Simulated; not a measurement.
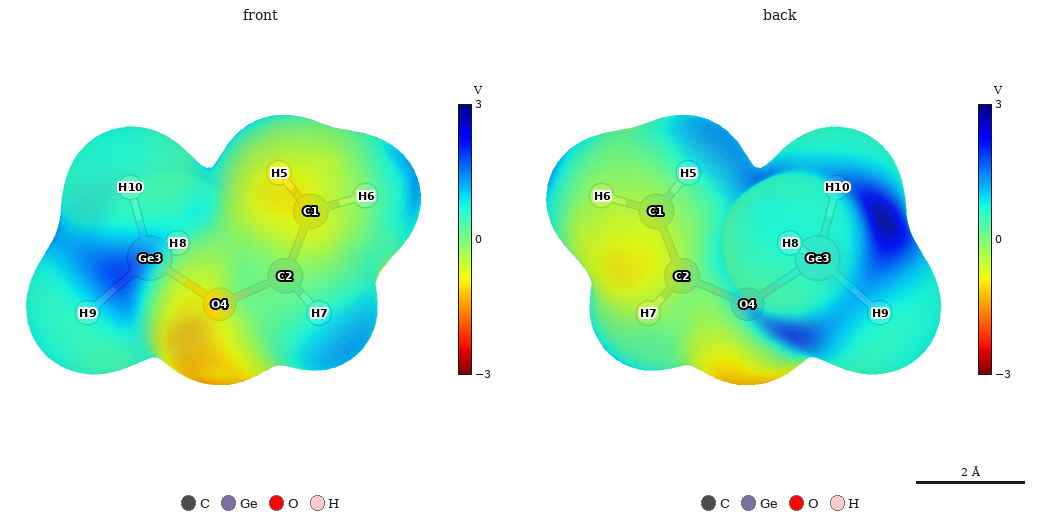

Figure 1: C2H6GeO. The electrostatic potential painted on the density surface at 0.004 e/bohr³, seen from the front and from behind; the colour scale runs from red (negative) to blue (positive).

Geometry: B3LYP-D3(BJ)/def2-SVP.

Computed with an electronic-structure code, isolated molecule in a Gaussian basis; Kohn-Sham density functional theory, functional PBE0.

```xyz
10

C    -0.2242    0.2999   -1.6883
C     0.0078   -1.0103   -1.5310
Ge    2.1218   -0.6859    0.2690
O     0.9418   -1.6015   -0.7575
H     0.3550    1.0724   -1.1747
H    -1.0223    0.6301   -2.3545
H    -0.5948   -1.7567   -2.0638
H     1.3383    0.1524    1.2970
H     2.9370   -1.8061    0.9253
H     2.9807    0.2108   -0.6431
```

Which sites attract a positive test charge, and which a negative one?

A positive charge is drawn to the negative regions and a negative charge to the positive ones. The most negative region (about −1.3 V) lies over O4, the most positive (about +2.7 V) over Ge3. O4 is a likely acceptor of a hydrogen bond.

The run behind this (10 atoms in its input) needed 7.8 s of wall time on 2 threads of Intel Xeon at 2.7 GHz. Command: `dft run input.yaml --threads 2 --pin off --max-ram 4350MiB --events-out events.jsonl --progress --plain --runs-dir runs`. The host was shared with other jobs. The program was a development build.
